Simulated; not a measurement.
# Dielectric response of BaS (110) films, part 5 of 5

Aim: the electronic and static ε of rocksalt BaS (110) from films of several thicknesses in a field.

Plane-wave DFT, PBEsol, built-in PAW.

So far, equivalent conductor thickness p/(ε₀AE) (Å): step 6 (response with the atoms held, 10 atoms, units 5) 9.67; step 9 (ions relaxed) 11.7; step 14 (16 atoms, units 8) 15.0; step 20 (24 atoms, units 12) 22.1; step 23 (24 atoms, units 12, ions relaxed) 26.0.

### Step 26. Varying the input: scf.n_extra_bands = 1

This step: plane-wave DFT, PBEsol, built-in PAW.

System of this step: BaS (110), 5 units. The cell holds 10 atoms: 5 Ba and 5 S. Cell: a = 4.518 Å, b = 6.390 Å, c = 27.037 Å, α = 90.0°, β = 90.0°, γ = 90.0°. It derives from BaS (rocksalt BaS). Vacuum lies along c.

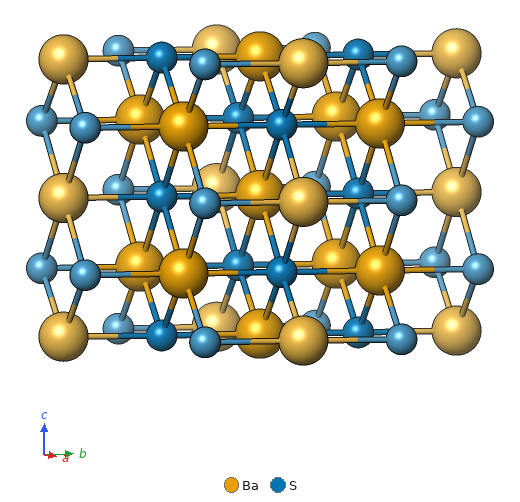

The cell of this step (barium orange, sulfur blue). Some periodic images of atoms are drawn too.

A run with a changed input: it repeats the earlier run at 0.1 V/Å, 5 units with scf.n_extra_bands to 1.

Contents of input.yaml:

```yaml
crystal:
  lattice:
    - [4.51841233, 0.0, 0.0]
    - [0.0, 6.39, 0.0]
    - [0.0, 0.0, 27.0368246636]
  atoms:
    - { symbol: Ba, position: [0.5, 0.5, 0.3405778137] }
    - { symbol: S, position: [0.5, 0.0, 0.3401836687] }
    - { symbol: Ba, position: [0.0, 0.0, 0.4154741113] }
    - { symbol: S, position: [0.0, 0.5, 0.415269321] }
    - { symbol: Ba, position: [0.5, 0.5, 0.4999999994] }
    - { symbol: S, position: [0.5, 0.0, 0.4999999991] }
    - { symbol: Ba, position: [0.0, 0.0, 0.5845258894] }
    - { symbol: S, position: [0.0, 0.5, 0.584730677] }
    - { symbol: Ba, position: [0.5, 0.5, 0.6594221909] }
    - { symbol: S, position: [0.5, 0.0, 0.6598163295] }
kpoints:
  mp_grid: { grid: [6, 4, 1] }
hamiltonian:
  xc: pbesol
scf:
  occupations: { method: fixed }
  convergence: { dr2_threshold: 1.0e-10 }
  n_extra_bands: 1
efield:
  axis: 3
  dipole_correction: true
  ramp_position: 0.97
  ramp_width: 0.06
  amplitude: 0.1
output:
  write_potential: true
  write_density: true
  volumetric_format: npy
```

Run with:

```console
$ dft run input.yaml --threads 4 --pin off --max-ram 8192MiB --backend cpu --events-out ev --progress --plain --runs-dir out
```

Numbers of over 12 decimals in the logs are rounded to 6 here.

What it wrote:

```text
[...]
Crystal: 10 atoms, lattice volume = 780.625 Å³
Basis set: ecut = 420 eV, 15261 PW (Γ)
Bands: 41, of which v1, the nominal top of the filled ones, is band 40 counted from 1 (39 counted from 0)
Symmetry: 4 space group operations
k-points: 12 of 24
[...]
SCF iter   1: F=—  HF=-33760.805950 eV  |F-HF|=—  |Δ(HF+E_count)|=         —  Δρ=2.27e-2  dr2=1.42e1  ethr=3.10e-3  p=0.190 e·Å  D=4.41e-2 V/Å  ΔV_dip=-1.19 eV  dr2_dipole=3.23e-3  V_vac-E_F(+/−)=9.54/8.25 eV  ⟨swp⟩=11.2  Hψ=2999  notcnv=0  defer=4
[...]
SCF iter  13: F=-33756.350495 eV  HF=-33756.350495 eV  |F-HF|=1.38e-10  |Δ(HF+E_count)|=  9.68e-10  Δρ=1.10e-7  dr2=9.22e-11  ethr=1.00e-12  p=0.154 e·Å  D=3.58e-2 V/Å  ΔV_dip=-0.97 eV  dr2_dipole=3.01e-13  V_vac-E_F(+/−)=4.47/2.96 eV  ⟨swp⟩=9.8  Hψ=2561  notcnv=0
SCF 1 converged in 13 iterations: F = -33756.350495 eV  dr2 = 9.22e-11
[...]
SCF converged after 13 iterations
[...]
Free energy (F): -33756.350495 eV
[...]
Internal energy: -33756.350495 eV  (E = F + TS)
E sigma→0 (E₀):  -33756.350495 eV
Fermi energy:    0.481314 eV
Dipole field:    D = 0.035755 V/Å  (p = 0.154247 e·Å, saw-weighted, corrected)
Work function:   not extracted (applied field tilts the vacuum); planar V_es + V_field profile in the machine report
[...]
--- Band table (eV; the first three rows and the last of 12) ---
  k-point 0: bands = [... 36 lower, 0.1483, 0.1863, 0.2563, 0.4813, 2.0711]
  k-point 1: bands = [... 36 lower, -0.2888, 0.1282, 0.2004, 0.4185, 2.1504]
  k-point 2: bands = [... 36 lower, -0.3358, 0.0740, 0.1453, 0.3612, 2.2500]
  k-point 11: bands = [... 36 lower, -0.3425, -0.0898, -0.0361, 0.1385, 3.4145]
```

Elapsed: 23 s, on 4 threads of Intel Xeon at 2.70GHz, shared host; peak memory 1.3 GiB; 86 s of CPU time.

This step gave:

```
gap on the k-mesh       : 1.589 eV
dipole along the normal : 0.1542 e·Å
```

```tsv
quantity	this run	earlier run	difference
dipole along the normal (e·Å)	0.1542	0.1542	-1.6e-6
gap on the k-mesh (eV)	1.589	1.589	2.3e-7
```

Nothing in the table moves by 0.01 in its unit (for the dipole 0.5 % and 5e-5 e·Å).

### Step 27. Varying the input: efield.amplitude = -0.3 and efield.ramp_width = 0.15

Another changed input: it repeats the earlier run at 0.1 V/Å, 5 units with efield.amplitude from 0.1 to -0.3 and efield.ramp_width from 0.06 to 0.15.

Edit input.yaml of step 26 so:

```diff
@@ -23,3 +23,2 @@
   convergence: { dr2_threshold: 1.0e-10 }
-  n_extra_bands: 1
 efield:
@@ -28,4 +27,4 @@
   ramp_position: 0.97
-  ramp_width: 0.06
-  amplitude: 0.1
+  ramp_width: 0.15
+  amplitude: -0.3
 output:
```

What it wrote:

```text
[...]
Crystal: 10 atoms, lattice volume = 780.625 Å³
Basis set: ecut = 420 eV, 15261 PW (Γ)
Bands: 50, of which v1, the nominal top of the filled ones, is band 40 counted from 1 (39 counted from 0)
Symmetry: 4 space group operations
k-points: 12 of 24
[...]
SCF iter   1: F=—  HF=-33760.872565 eV  |F-HF|=—  |Δ(HF+E_count)|=         —  Δρ=2.28e-2  dr2=1.43e1  ethr=3.10e-3  p=-0.572 e·Å  D=-1.33e-1 V/Å  ΔV_dip=3.59 eV  dr2_dipole=2.96e-2  V_vac-E_F(+/−)=6.91/10.03 eV  ⟨swp⟩=7.5  Hψ=2950  notcnv=0  defer=101
[...]
SCF iter  13: F=-33756.412253 eV  HF=-33756.412253 eV  |F-HF|=3.64e-11  |Δ(HF+E_count)|=  6.40e-10  Δρ=7.50e-8  dr2=3.78e-11  ethr=1.00e-12  p=-0.464 e·Å  D=-1.07e-1 V/Å  ΔV_dip=2.91 eV  dr2_dipole=3.64e-13  V_vac-E_F(+/−)=1.30/5.10 eV  ⟨swp⟩=24.8  Hψ=3966  notcnv=0
SCF 1 converged in 13 iterations: F = -33756.412253 eV  dr2 = 3.78e-11
[...]
SCF converged after 13 iterations
[...]
Free energy (F): -33756.412253 eV
[...]
Internal energy: -33756.412253 eV  (E = F + TS)
E sigma→0 (E₀):  -33756.412253 eV
Fermi energy:    0.812098 eV
Dipole field:    D = -0.107471 V/Å  (p = -0.463631 e·Å, saw-weighted, corrected)
Work function:   not extracted (applied field tilts the vacuum); planar V_es + V_field profile in the machine report
[...]
--- Band table (eV; the first three rows and the last of 12) ---
  k-point 0: bands = [... 36 lower, 0.3168, 0.5331, 0.5510, 0.8121, 2.2666, 2.3958, 3.0033, 3.3883, ... 6 higher]
  k-point 1: bands = [... 36 lower, -0.0369, 0.2580, 0.4988, 0.7503, 2.3526, 2.5569, 3.2114, 3.4395, ... 6 higher]
  k-point 2: bands = [... 36 lower, -0.1616, 0.2034, 0.4452, 0.6937, 2.4540, 2.7644, 3.4865, 3.6683, ... 6 higher]
  k-point 11: bands = [... 36 lower, -0.2213, 0.0224, 0.2541, 0.5338, 3.3942, 4.0786, 4.0804, 4.1098, ... 6 higher]
```

Elapsed: 20 s, on 4 threads; peak memory 1.4 GiB.

This step gave:

* gap on the k-mesh: 1.455 eV
* dipole along the normal: -0.4636 e·Å

```tsv
quantity	this run	earlier run	difference
dipole along the normal (e·Å)	-0.4636	0.1542	-0.62
gap on the k-mesh (eV)	1.455	1.589	-0.13
```

The applied field differs between the two, so the dipoles differ in any case.

Besides the dipole, what moves beyond 0.01 in its unit (for the dipole 0.5 % and 5e-5 e·Å): gap on the k-mesh (-0.134 eV).

### Step 28. Results

| Property | Result |
| --- | --- |
| electronic ε from the thickness series | 4.93 |
| static ε from the thickness series | 11.7 |
| local electronic ε, middle of 12 units | 4.92 |

What this shows: The films give an electronic ε of 4.93 and a static ε of 11.7. The slope of the series and the field inside the thickest film give 4.93 and 4.92, in agreement. Ions raise ε from 4.93 to 11.7. The static value rests on two thicknesses alone. The in-plane lattice constants are held at typed bulk values. Semilocal functionals tend to overestimate the electronic ε a little.

[Logs are printed without paths, hosts, clocks, repeated set-up lines and the standing remarks that a program may print on its own settings, such as how far it seeks lower states.]

[Hosts, paths, dates, database ids (printed as entryN), source tags and the programs' standing remarks are cut or masked in the printed files.]

[Maps of the electrostatic potential energy from the program leave out the sawtooth potential of an applied field or a dipole correction, so their vacuum need not be flat; planar profiles and work functions include it.]
